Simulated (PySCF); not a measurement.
C$_{6}$H$_{13}$FN$_{2}$Si

| atom | x (Å) | y (Å) | z (Å) |
| --- | --- | --- | --- |
| C | -2.1383 | 1.6308 | -0.4688 |
| N | -2.0617 | 0.7889 | 0.6854 |
| C | -1.4429 | -0.3044 | 0.7082 |
| C | -0.6549 | -0.9782 | -0.3706 |
| C | -0.2266 | -2.4148 | -0.0276 |
| C | 1.1842 | -1.9173 | 0.3139 |
| C | 0.8604 | -0.5740 | -0.3643 |
| N | 1.2674 | 0.6112 | 0.3223 |
| Si | 1.7814 | 2.0748 | -0.3997 |
| F | 2.5563 | 1.6129 | -1.7321 |
| H | -1.5127 | 1.3274 | -1.3143 |
| H | -1.8538 | 2.6358 | -0.1558 |
| H | -3.1833 | 1.6698 | -0.7823 |
| H | -1.4691 | -0.8245 | 1.6635 |
| H | -1.1473 | -0.8544 | -1.3366 |
| H | -0.2428 | -3.0719 | -0.8944 |
| H | -0.7757 | -2.8876 | 0.7851 |
| H | 1.3398 | -1.7981 | 1.3848 |
| H | 2.0167 | -2.4758 | -0.1067 |
| H | 1.2524 | -0.5241 | -1.3803 |
| H | 0.9359 | 0.6357 | 1.2744 |
| H | 2.7509 | 2.6901 | 0.4882 |
| H | 0.7589 | 2.9747 | -0.9232 |

Geometry: GFN2-xTB.

Level of theory: PBE0/pcSseg-1, SCF density, gas phase, non-relativistic in PySCF.

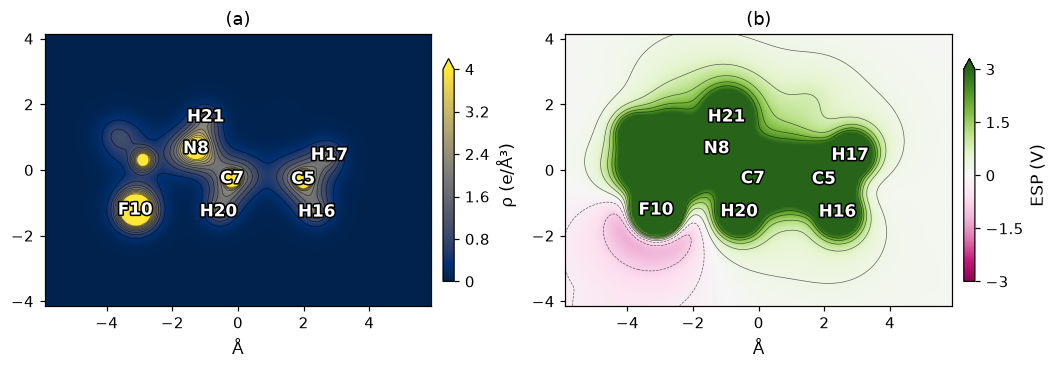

Figure 1. (a) total electron density; (b) molecular electrostatic potential on the plane of atoms H16, C5 and H17.

Question: Read the bonding off the picture.

Answer: Atoms in the plane: C, N, F and H.
N–H (1.01 Å): the density is about 2.8 e/Å³ at the midpoint.
C–N (1.43 Å): ρ at the midpoint is about 2 e/Å³.
In this plane, outside the dense part of the molecule, the potential is most negative (−1.3 V) near F10.

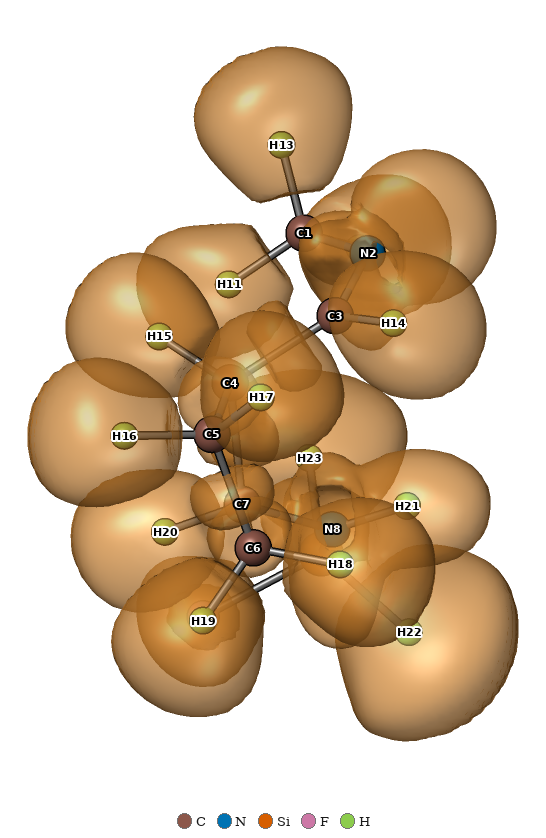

Figure 2. Isosurface of the ELF at 0.75 (orange), seen at an oblique angle. Only the valence region is drawn (cores and ρ < 0.01 e/Å³ removed).

Question: Where are the electrons localised?

Answer: At this value the surface marks out five regions between bonded C–C atoms (shared pairs), twelve regions around hydrogen nuclei, one region on N in which the atom's valence shell and bonds are merged, one region wrapped around F (its lone pairs, merged into a ring or cap) and one joined region spread over several atoms (H, N), in which their bonds and any lone pairs are merged.


C–N (1.26 Å): the ELF peaks at about 0.90 between the atoms: a multiple bond. C–C (1.50 Å): the ELF peaks at about 0.95 between the atoms, as expected for localised, covalent bonding.

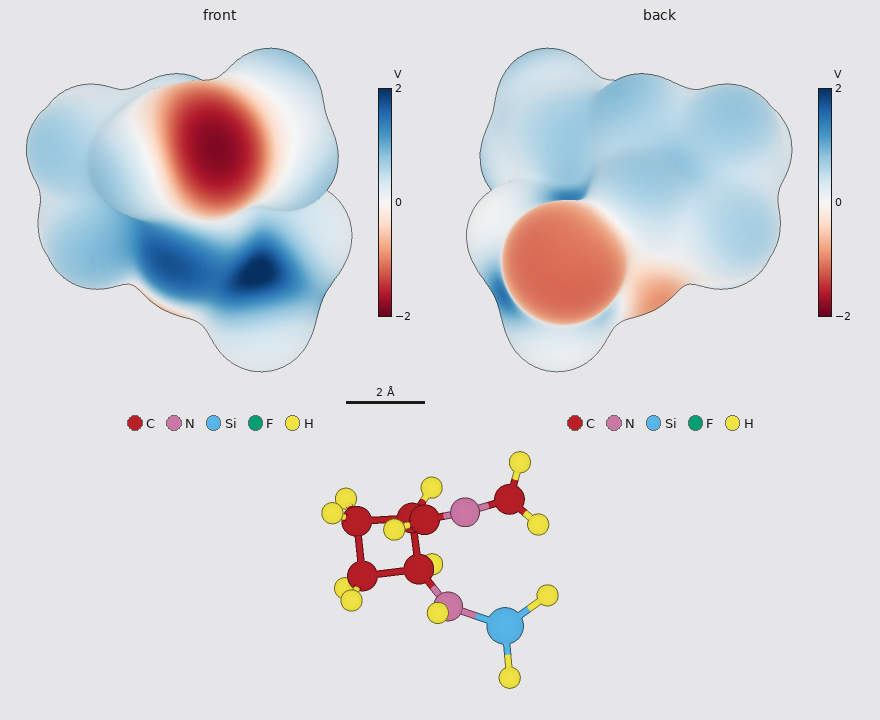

Figure 3. The electrostatic potential painted on the density surface at 0.002 e/bohr³, seen from the front and from behind; the colour scale runs from red (negative) to blue (positive). The bare structure is drawn below in the same view.

Question: Which sites attract a positive test charge, and which a negative one?

Answer: A positive charge is drawn to the negative regions and a negative charge to the positive ones. The most negative region (about −1.8 V) lies over N2, the most positive (about +1.9 V) over Si9. N2 is a likely acceptor of a hydrogen bond.

Cost: the PBE0/pcSseg-1 NMR shielding run behind this (23 atoms in its input) took 80 s on one thread of Arm Neoverse V1, with a peak memory of 1.1 GiB. The host was shared, so the time is rough.
